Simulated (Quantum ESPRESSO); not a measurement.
# Band gap under strain: 1T-CdF₂ monolayer

Runs of 1T-CdF₂ monolayer, by PBE in Quantum ESPRESSO; each point is a run of its own.

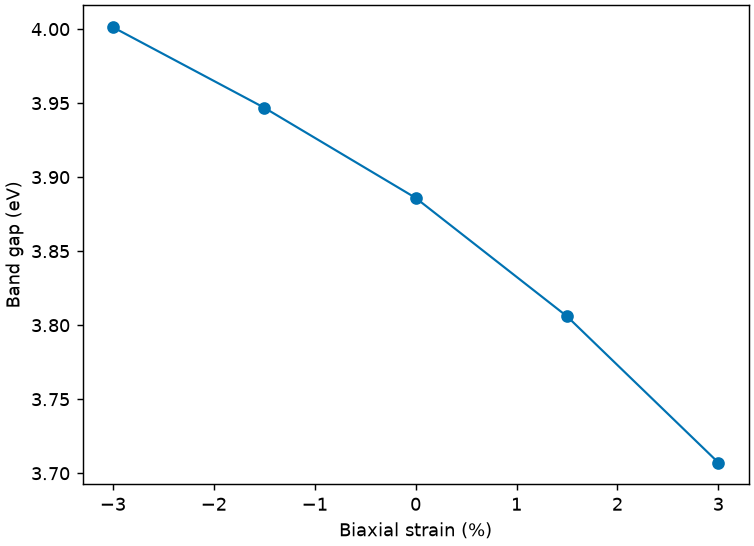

The gap is 3.89 eV in the starting cell, from which the strain counts, 4.00 eV at −3 % and 3.71 eV at +3 %. The gaps are taken between the mesh's k-points, so a finer mesh can make them a little smaller.

Values given without a source come from calculations.

The run (Quantum ESPRESSO, whole script of 5 runs, PBE, CdF2, k-mesh 18×18×1, cutoff 94 Ry) took 23 min on 4 MPI ranks of Arm Neoverse V2, shared host.

[This study's Quantum ESPRESSO runs used version 7.5.]
